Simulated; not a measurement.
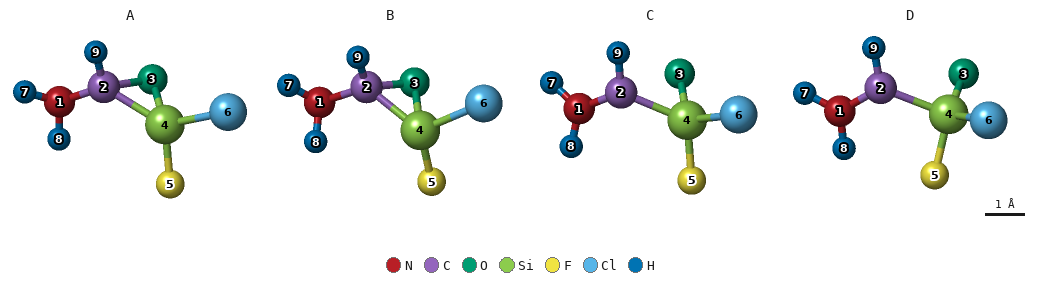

4 geometries from one relaxation of CH₃ClFNOSi, in shuffled order. A ball-and-stick model, seen at a tilt.

The run was meant to prepare an end point of a later path (inversion) calculation, from a guessed geometry; whether the relaxed structure still is that end point isn't judged here.

The calculation used an electronic-structure code, RKS BLYP/def2-SVP. Settings: no spin polarisation; force threshold 0.015 eV/Å; at most 40 steps.

Q: Put them in the order of the run, from the start to the converged end.

A: B, A, C, D. They are steps 0, 6, 10, 22, at +30.9 kcal/mol, +11.9 kcal/mol, +5.91 kcal/mol relative to the last. Over 20 accepted moves (22 points after the start) the energy falls by 30.9 kcal/mol. Largest force component: 2.7 eV/Å at the start, 0.0098 eV/Å at the end. The line search rejected the trial steps at points 4, 11 of the run, counted from 0. The largest move after the best rigid fit is that of O3, 0.89 Å. By element the largest moves are O 0.89 Å, Si 0.66 Å, Cl 0.64 Å, N 0.59 Å, F 0.47 Å, H 0.35 Å. Near-neighbour distances that change, for instance: C2–O3 1.440 → 2.570 Å, N1–C2 1.525 → 1.319 Å, O3–Si4 1.703 → 1.575 Å, C2–Si4 1.829 → 1.896 Å. Bonds break: C2–O3 (1.44 → 2.57 Å). Bond angles that change, for instance: C2–Si4–O3 48.0° → 95.1°, O3–Si4–Cl6 100.6° → 122.9°, C2–Si4–F5 119.9° → 100.0°.

The BLYP/def2-SVP relaxation behind this (9 atoms in its input) took 1.9 min of wall time on 2 threads of Arm Neoverse N1, with a peak memory of 0.21 GiB. Launch command: `dft run input.yaml --threads 2 --pin off --max-ram 3072MiB --backend cpu --events-out ev --progress --plain --runs-dir out`. The host was shared with other jobs. The program was a development build.
